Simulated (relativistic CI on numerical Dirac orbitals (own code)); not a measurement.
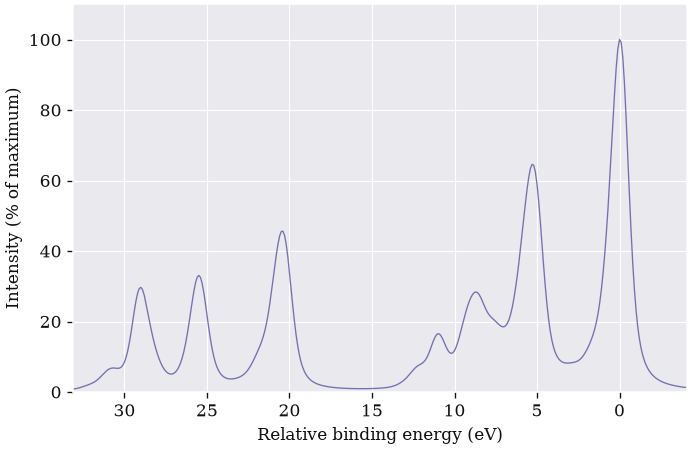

2p photoemission of nominal Cu³⁺ (d⁸) with U_dd = 6.9, U_pd = 8.1, 10Dq = 0.35 (ligand 0.9), V(eg) = 1.75, V(t2g) = −0.87 eV, final-state hopping scaled by 1. Charge-transfer multiplet model of a cubic metal–ligand cluster, up to 2 ligand holes (L), atomic integrals computed for Dirac–Coulomb–Breit ions and scaled by 0.7, 300 K, Voigt broadening (Lorentzian 0.6 eV, Gaussian 0.8 eV). Energies are counted from the highest peak in the lower part of the range.

Estimate the charge-transfer energy Δ and the make-up of the ground state.

Answer. Δ = 2.7 eV, below U_dd, on the charge-transfer side of the Zaanen–Sawatzky–Allen scheme. The ground state is 77 % d⁸, 23 % d⁹L and 1 % d¹⁰L², with 8.24 d electrons and S = 1.00. The main maxima lie at 0.0 eV (100), 5.3 eV (65), 8.7 eV (28), 11.0 eV (17), 20.4 eV (46), 25.5 eV (33) and 29.0 eV (30), heights in % of the largest. The features below about 16 eV belong to the 2p₃/₂ hole, those above mostly to the 2p₁/₂ hole.
